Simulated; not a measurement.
# Run report: GaH$_{4}$F, geometry relaxation

System: GaH$_{4}$F.
Method: RKS PBE-D4/def2-SVP.

The input holds or restrains some coordinates. It belongs to a series of runs on one base structure; here: pulled along the bonds that form and break, towards end A.

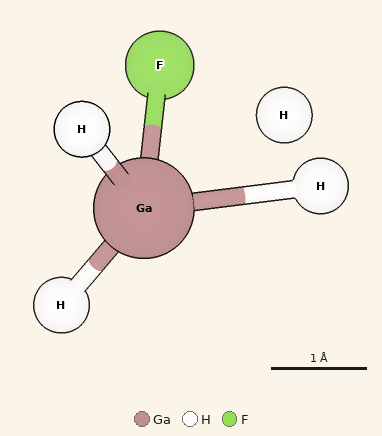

Figure 1. The structure as given in the input (ball-and-stick view, seen at a tilt). Sticks mark near contacts. Bond lengths as drawn: F–Ga 2.00 Å and Ga–H 1.57 to 1.92 Å.

**Input**
```yaml
crystal:
  periodic: [false, false, false]
  atoms:
    - { symbol: Ga, position_ang: [0.0, 0.0, 0.0] }
    - { symbol: H, position_ang: [0.0, 0.0, 1.92] }
    - { symbol: H, position_ang: [1.3596, 0.0, -0.785] }
    - { symbol: H, position_ang: [-1.3596, 0.0, -0.785] }
    - { symbol: F, position_ang: [0.0836, -1.8961, 0.6306] }
    - { symbol: H, position_ang: [0.0448, -1.0158, 1.7717] }
basis:
  gaussian: { orbitals: def2-SVP }
hamiltonian:
  xc: pbe
  dispersion: d4
relax:
  f_tol: 0.15
  max_steps: 25
  restrain:
    - { distance: [0, 4], at: 2.9, k: 30.0 }
    - { distance: [5, 1], at: 1.86, k: 30.0 }
    - { distance: [0, 1], at: 1.57, k: 30.0 }
    - { distance: [5, 4], at: 0.92, k: 30.0 }
output:
  orbitals: {}
```

Hardware: 1 thread of Arm Neoverse V1, 24 GiB of memory available, shared host.

Launched with:
```bash
dft run input.yaml --threads 1 --pin off --max-ram 2048MiB --backend cpu --events-out ev --progress --plain --runs-dir out
```

**Output**
```
The last accepted step is kept in [file] (removed where the run ends without a failure and the disk answers)
Engine: dft, aarch64-unknown-linux-gnu
Functional definition: PBE
  parameter kappa = 0.804
  parameter beta = 0.06672455060314922
  exchange = pbe_x(kappa = kappa, mu = beta*pi^2/3)
  correlation = pbe_c(beta = beta)
735 factors; their error is unknown
mean field evaluation 1: about -55135.4900 eV, gradient 4.6e1 eV
mean field evaluation 2: about -55039.7426 eV, gradient 1.9e2 eV
mean field evaluation 4: about -55138.7635 eV, gradient 8.3e0 eV
mean field evaluation 8: about -55138.8467 eV, gradient 1.6e-1 eV
mean field evaluation 16: about -55138.8135 eV, gradient 4.4e-5 eV
mean field -55138.81352970 eV, -2026.3140227862 hartree, gradient 4.4e-5 eV, S^2 0.000000; 0 other end points of the search recorded, 0 dependent functions left out
the calculation of the forces begins
reference -55138.81356603 eV, -2026.3140241215 hartree; 22, 22 occupied and 44, 44 virtual orbitals, 735 factors
relax step   1: F+E_penalty+E_count = -55138.89193431 eV  Δ(F+E_penalty+E_count) = +0.000e0 eV  max|allowed force component| = 2.154e0 eV/Å  E_restraint = 28.46608749 eV  max|allowed force component, restraints' pulls added| = 3.325e1 eV/Å  Δτ_max = 0.0000 Å  (24 SCF iters, accepted)
  distance Ga 0 - F 4 = 2.0000 Å
  distance H 5 - H 1 = 1.0275 Å
  distance Ga 0 - H 1 = 1.9200 Å
  distance H 5 - F 4 = 1.4417 Å
these checks for a lower state are left out or cut short: starts, cluster_reference, orbital_swaps, neighbouring_geometries, increment
735 factors; their error is unknown
mean field -55138.73644391 eV, -2026.3111899359 hartree, gradient 1.5e-5 eV, S^2 0.000000; 0 other end points of the search recorded, 0 dependent functions left out
the calculation of the forces begins
reference -55138.73647982 eV, -2026.3111912555 hartree; 22, 22 occupied and 44, 44 virtual orbitals, 735 factors
relax step   2: F+E_penalty+E_count = -55138.80413747 eV  Δ(F+E_penalty+E_count) = +8.780e-2 eV  max|allowed force component| = 2.509e0 eV/Å  E_restraint = 13.29367444 eV  max|allowed force component, restraints' pulls added| = 2.284e1 eV/Å  Δτ_max = 0.1950 Å  (34 SCF iters, accepted)
  distance Ga 0 - F 4 = 2.2364 Å
  distance H 5 - H 1 = 1.3355 Å
  distance Ga 0 - H 1 = 1.8351 Å
  distance H 5 - F 4 = 1.2371 Å
these checks for a lower state are left out or cut short: starts, cluster_reference, orbital_swaps, neighbouring_geometries, increment
735 factors; their error is unknown
mean field evaluation 32: about -55139.1688 eV, gradient 2.5e-5 eV
mean field -55139.16880609 eV, -2026.3270789530 hartree, gradient 2.5e-5 eV, S^2 0.000000; 0 other end points of the search recorded, 0 dependent functions left out
the calculation of the forces begins
reference -55139.16884146 eV, -2026.3270802528 hartree; 22, 22 occupied and 44, 44 virtual orbitals, 735 factors
relax step   3: F+E_penalty+E_count = -55139.23258790 eV  Δ(F+E_penalty+E_count) = -4.285e-1 eV  max|allowed force component| = 1.824e0 eV/Å  E_restraint = 3.91439862 eV  max|allowed force component, restraints' pulls added| = 1.084e1 eV/Å  Δτ_max = 0.1949 Å  (31 SCF iters, accepted)
  distance Ga 0 - F 4 = 2.4940 Å
  distance H 5 - H 1 = 1.6195 Å
  distance Ga 0 - H 1 = 1.7358 Å
  distance H 5 - F 4 = 1.0242 Å
these checks for a lower state are left out or cut short: starts, cluster_reference, orbital_swaps, neighbouring_geometries, increment
735 factors; their error is unknown
mean field -55139.14447264 eV, -2026.3261847152 hartree, gradient 4.5e-5 eV, S^2 0.000000; 0 other end points of the search recorded, 0 dependent functions left out
the calculation of the forces begins
reference -55139.14450743 eV, -2026.3261859937 hartree; 22, 22 occupied and 44, 44 virtual orbitals, 735 factors
relax step   4: F+E_penalty+E_count = -55139.20582043 eV  Δ(F+E_penalty+E_count) = +2.677e-2 eV  max|allowed force component| = 1.842e0 eV/Å  E_restraint = 0.17306696 eV  max|allowed force component, restraints' pulls added| = 4.939e0 eV/Å  Δτ_max = 0.1946 Å  (29 SCF iters, accepted)
  distance Ga 0 - F 4 = 2.7969 Å
  distance H 5 - H 1 = 1.8651 Å
  distance Ga 0 - H 1 = 1.5931 Å
  distance H 5 - F 4 = 0.9011 Å
these checks for a lower state are left out or cut short: starts, cluster_reference, orbital_swaps, neighbouring_geometries, increment
735 factors; their error is unknown
mean field -55139.36419405 eV, -2026.3342593281 hartree, gradient 4.5e-5 eV, S^2 0.000000; 0 other end points of the search recorded, 0 dependent functions left out
the calculation of the forces begins
reference -55139.36422885 eV, -2026.3342606068 hartree; 22, 22 occupied and 44, 44 virtual orbitals, 735 factors
relax step   5: F+E_penalty+E_count = -55139.42427488 eV  Δ(F+E_penalty+E_count) = -2.185e-1 eV  max|allowed force component| = 6.300e-1 eV/Å  E_restraint = 0.01042209 eV  max|allowed force component, restraints' pulls added| = 2.181e-1 eV/Å  Δτ_max = 0.1913 Å  (28 SCF iters, accepted)
  distance Ga 0 - F 4 = 2.8839 Å
  distance H 5 - H 1 = 1.8623 Å
  distance Ga 0 - H 1 = 1.5838 Å
  distance H 5 - F 4 = 0.9354 Å
these checks for a lower state are left out or cut short: starts, cluster_reference, orbital_swaps, neighbouring_geometries, increment
735 factors; their error is unknown
mean field -55139.39325419 eV, -2026.3353272683 hartree, gradient 7.5e-6 eV, S^2 0.000000; 0 other end points of the search recorded, 0 dependent functions left out
the calculation of the forces begins
reference -55139.39328912 eV, -2026.3353285519 hartree; 22, 22 occupied and 44, 44 virtual orbitals, 735 factors
relax step   6: F+E_penalty+E_count = -55139.45266311 eV  Δ(F+E_penalty+E_count) = -2.839e-2 eV  max|allowed force component| = 3.773e-1 eV/Å  E_restraint = 0.00823205 eV  max|allowed force component, restraints' pulls added| = 3.158e-1 eV/Å  Δτ_max = 0.1868 Å  (26 SCF iters, accepted)
  distance Ga 0 - F 4 = 2.8894 Å
  distance H 5 - H 1 = 1.8605 Å
  distance Ga 0 - H 1 = 1.5773 Å
  distance H 5 - F 4 = 0.9396 Å
these checks for a lower state are left out or cut short: starts, cluster_reference, orbital_swaps, neighbouring_geometries, increment
735 factors; their error is unknown
mean field -55139.39942462 eV, -2026.3355540275 hartree, gradient 5.6e-5 eV, S^2 0.000000; 0 other end points of the search recorded, 0 dependent functions left out
the calculation of the forces begins
reference -55139.39945966 eV, -2026.3355553153 hartree; 22, 22 occupied and 44, 44 virtual orbitals, 735 factors
relax step   7: F+E_penalty+E_count = -55139.45890710 eV  Δ(F+E_penalty+E_count) = -6.244e-3 eV  max|allowed force component| = 4.537e-1 eV/Å  E_restraint = 0.00660868 eV  max|allowed force component, restraints' pulls added| = 6.841e-2 eV/Å  Δτ_max = 0.0550 Å  (21 SCF iters, accepted)
  distance Ga 0 - F 4 = 2.8891 Å
  distance H 5 - H 1 = 1.8598 Å
  distance Ga 0 - H 1 = 1.5796 Å
  distance H 5 - F 4 = 0.9351 Å
735 factors; their error is unknown
mean field evaluation 64: about -55139.4291 eV, gradient 4.0e-1 eV
```

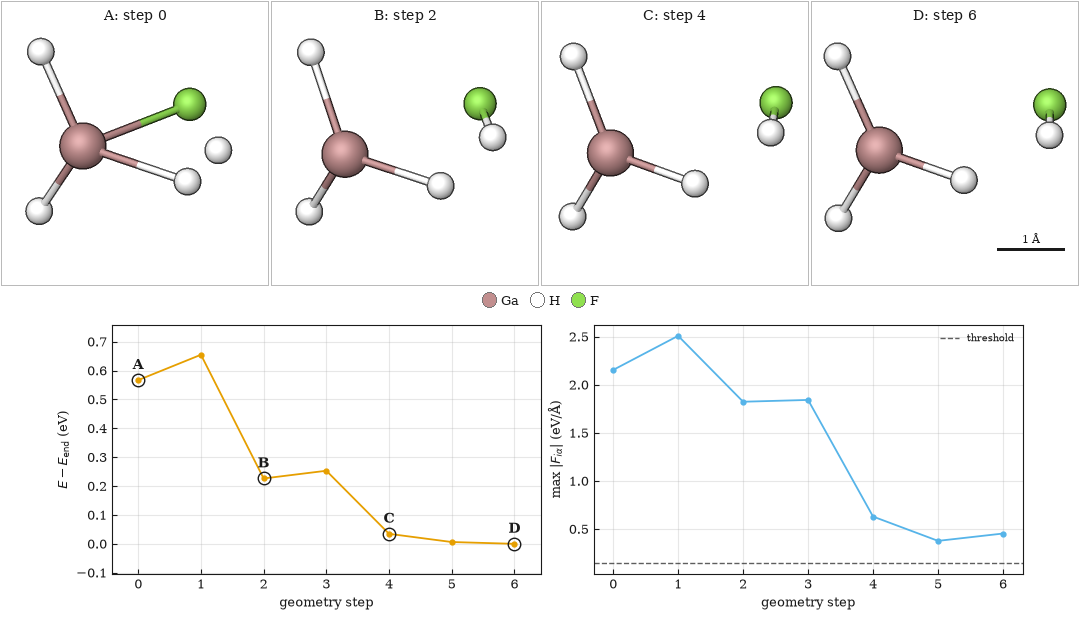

Figure 2. Frames of the restrained relaxation (ball-and-stick view, seen at a tilt) above the curves, on which the letters mark them (the first geometry is step 0 here and step 1 in the log).

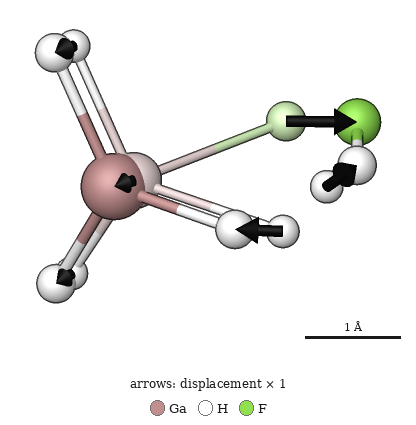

Figure 3. Start (faint) and end (solid) with the displacements as black arrows, at true length (ball-and-stick view, seen at a tilt). The two geometries are laid on each other by the best rigid fit. F5 moves most after the best rigid fit: 0.75 Å. Largest moves by element: F 0.75 Å, H 0.56 Å, Ga 0.24 Å. Among the contacts that change: Ga1–F5 2.000 → 2.889 Å, F5–H6 1.442 → 0.935 Å, Ga1–H2 1.920 → 1.580 Å, Ga1–H3 1.570 → 1.575 Å. New bonds form: F5–H6 (1.44 → 0.94 Å). Bonds break: Ga1–F5 (2.00 → 2.89 Å). Among the angles that change: H3–Ga1–H4 120.0° → 123.9°. The energy falls by 0.567 eV in 6 geometry steps. The largest force component goes from 2.2 to 0.45 eV/Å. (Atoms are counted from 1 in the order of the input.)

```
mean field -55139.39942462 eV, -2026.3355540275 hartree, gradient 5.6e-5 eV, S^2 0.000000; 1 other end points of the search recorded, 0 dependent functions left out
the calculation of the forces begins
reference -55139.39945966 eV, -2026.3355553153 hartree; 22, 22 occupied and 44, 44 virtual orbitals, 735 factors
Total energy: -55139.45894214 eV, -2026.3377412561 hartree
Atom 0 at    -0.002364     0.240071    -0.071025 Å, force     0.005788    -0.303798    -0.147248 eV/Å
Atom 1 at     0.005215     0.241513     1.508570 Å, force     0.004562    -0.020141     0.305611 eV/Å
Atom 2 at     1.381679     0.311846    -0.818507 Å, force     0.001521     0.000913    -0.003205 eV/Å
Atom 3 at    -1.396801     0.254221    -0.802650 Å, force    -0.000278    -0.001661    -0.003661 eV/Å
Atom 4 at     0.077975    -2.357095     1.191933 Å, force    -0.001748    -0.115251    -0.453665 eV/Å
Atom 5 at     0.062696    -1.602456     1.743979 Å, force    -0.009845     0.439938     0.302167 eV/Å
Dipole moment:    -0.004634     0.238515     0.145333 e Å
```

**Trajectory as extended XYZ (Å, eV, eV/Å), 7 frames, from step=1 to step=7**
```
6
Properties=species:S:1:pos:R:3:forces:R:3 step=1 energy=-55138.89193
Ga    0.0000    0.0000    0.0000    0.1259  -2.1541  -0.3806
H     0.0000    0.0000    1.9200    0.0393  -0.8402  -0.1116
H     1.3596    0.0000   -0.7850    0.3284   0.6925   0.3952
H    -1.3596    0.0000   -0.7850   -0.3422   0.5846   0.4485
F     0.0836   -1.8961    0.6306   -0.1112   0.7224   0.8572
H     0.0448   -1.0158    1.7717   -0.0402   0.9949  -1.2088
6
Properties=species:S:1:pos:R:3:forces:R:3 step=2 energy=-55138.80414
Ga   -0.0042    0.1221    0.0245    0.1521  -1.7250   0.3380
H    -0.0058    0.1330    1.8597    0.0259  -0.4278  -0.9363
H     1.3609    0.0086   -0.7796    0.0467   0.5408   0.3845
H    -1.3620    0.0075   -0.7795   -0.1274   0.4608   0.3750
F     0.0871   -1.9936    0.7439   -0.1473   2.2269   2.3474
H     0.0525   -1.1895    1.6834    0.0500  -1.0758  -2.5086
6
Properties=species:S:1:pos:R:3:forces:R:3 step=3 energy=-55139.23259
Ga   -0.0090    0.2702    0.0456    0.1621  -1.5976   0.2902
H    -0.0103    0.2406    1.7811    0.0037   0.1876  -1.0631
H     1.3578    0.0141   -0.7745   -0.2025   0.5735   0.3872
H    -1.3608    0.0122   -0.7754    0.0757   0.5090   0.3358
F     0.0905   -2.0813    0.8707   -0.1082   1.8236   1.6182
H     0.0602   -1.3677    1.6048    0.0692  -1.4963  -1.5683
6
Properties=species:S:1:pos:R:3:forces:R:3 step=4 energy=-55139.20582
Ga   -0.0092    0.3990    0.0255    0.0289  -1.6651  -0.2734
H    -0.0115    0.3200    1.6167   -0.0018   0.3742   0.0972
H     1.3350    0.0677   -0.7513    0.0691   0.5485   0.0719
H    -1.3481    0.0617   -0.7572   -0.0767   0.5242   0.0808
F     0.0944   -2.2169    1.0102    0.0486  -1.6243  -1.7523
H     0.0678   -1.5433    1.6083   -0.0681   1.8424   1.7758
6
Properties=species:S:1:pos:R:3:forces:R:3 step=5 energy=-55139.42427
Ga   -0.0095    0.2821   -0.0251    0.0502  -0.6300  -0.1373
H    -0.0108    0.3114    1.5585    0.0085  -0.0213   0.2276
H     1.3621    0.2064   -0.7749    0.1478   0.1532  -0.0397
H    -1.3762    0.1874   -0.7756   -0.1876   0.1390  -0.0561
F     0.0865   -2.3516    1.1457   -0.0114  -0.0602  -0.4514
H     0.0764   -1.5477    1.6237   -0.0073   0.4193   0.4569
6
Properties=species:S:1:pos:R:3:forces:R:3 step=6 energy=-55139.45266
Ga   -0.0036    0.2505   -0.0917    0.0130  -0.3773  -0.0400
H     0.0070    0.2110    1.4851    0.0002   0.0669   0.3516
H     1.3901    0.3250   -0.8181   -0.0053   0.0182  -0.0516
H    -1.4056    0.2632   -0.8052    0.0030   0.0179  -0.0477
F     0.0713   -2.3393    1.1874   -0.0016   0.0295  -0.2786
H     0.0692   -1.6225    1.7948   -0.0092   0.2449   0.0662
6
Properties=species:S:1:pos:R:3:forces:R:3 step=7 energy=-55139.45891
Ga   -0.0024    0.2401   -0.0710    0.0058  -0.3038  -0.1472
H     0.0052    0.2415    1.5086    0.0046  -0.0201   0.3056
H     1.3817    0.3118   -0.8185    0.0015   0.0009  -0.0032
H    -1.3968    0.2542   -0.8026   -0.0003  -0.0017  -0.0037
F     0.0780   -2.3571    1.1919   -0.0017  -0.1153  -0.4537
H     0.0627   -1.6025    1.7440   -0.0098   0.4399   0.3022
```

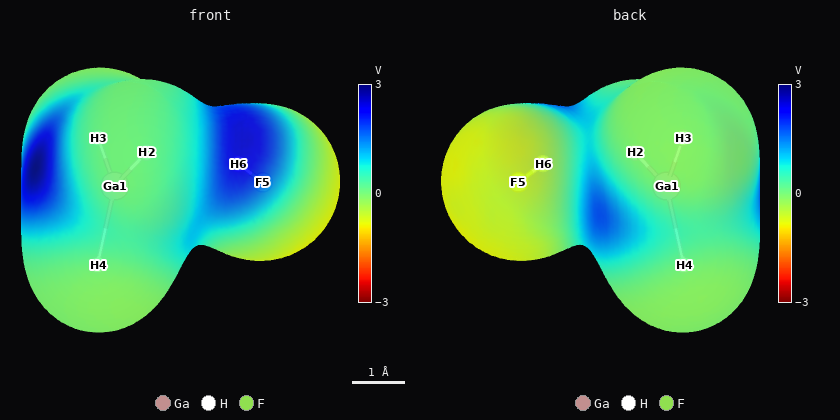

Figure 4. The molecular electrostatic potential painted on the density surface at 0.002 e/bohr³, seen at a tilt and from behind; red is negative and blue positive.

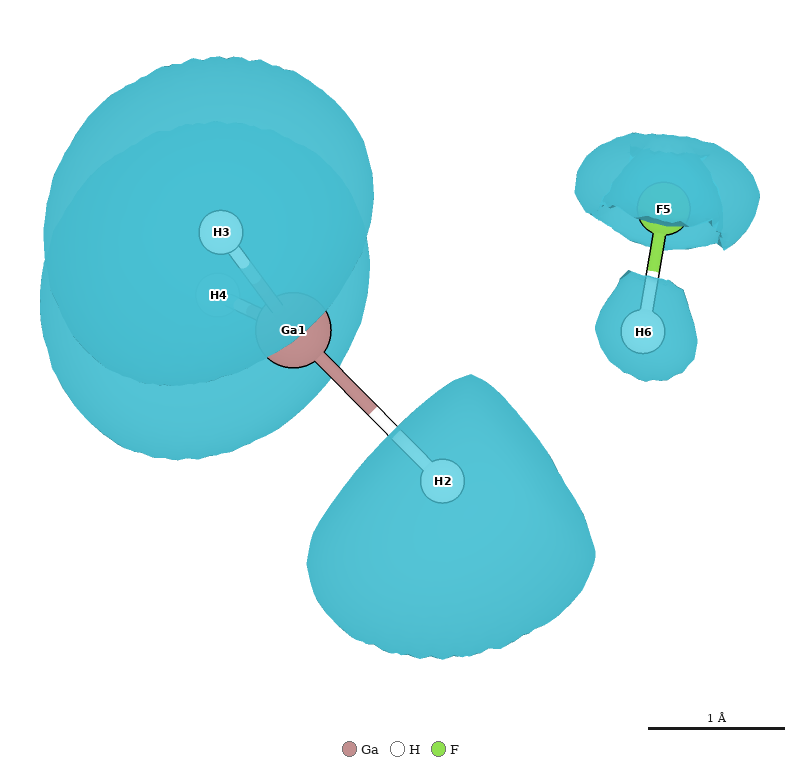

Figure 5. Isosurface of the ELF at 0.85 (cyan), seen from the side. Core shells and regions of very low density are left out.

**Results in brief**

```csv
quantity,value
outcome,converged under the restraints of the input
total energy,−55139.4589 eV
mean-field energy,−55139.3995 eV
"largest force (length of the vector) at the end, held atoms and coordinates included",0.534 eV/Å
wall time,10 s
peak memory,0.11 GiB
```
